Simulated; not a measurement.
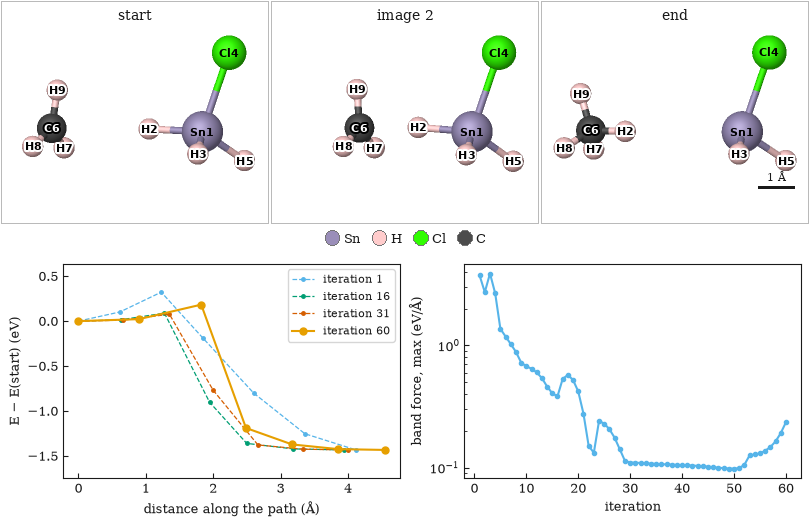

NEB run on CH$_{6}$ClSn (multiplicity 2), made up at the start of SnH$_{3}$Cl and CH₃. Images are numbered from 0 (start) to 6 (end). The plot follows the band through its iterations. The picture is a ball-and-stick view, seen at a tilt.

All numbers below come from UKS BHLYP/def2-SVP. Settings: 5 movable images; climbing image; force threshold 0.05 eV/Å; iteration limit 60; optimiser FIRE; starting path through a guess of the saddle point.

Question: Judge this run.

Answer: The result isn't final. The band hadn't converged when the run stopped after 60 iterations. The largest component of the band force went from 3.7 to 0.24 eV/Å. The barrier read from it is provisional: over the last two iterations the highest image moved from 0.15 eV to 0.18 eV. The first iteration put the highest image at 0.32 eV. Forward barrier 0.18 eV, backward barrier 1.62 eV, with image 2 at the top; the reaction energy is −1.43 eV.

Limits of the set-up: the start holds two separate molecules, 3.1 Å apart at their closest, whose relative position is a soft coordinate and is computed without a dispersion correction.

The run took 7.3 min on 4 threads of Arm Neoverse V2 (shared host), peak memory 0.27 GiB.
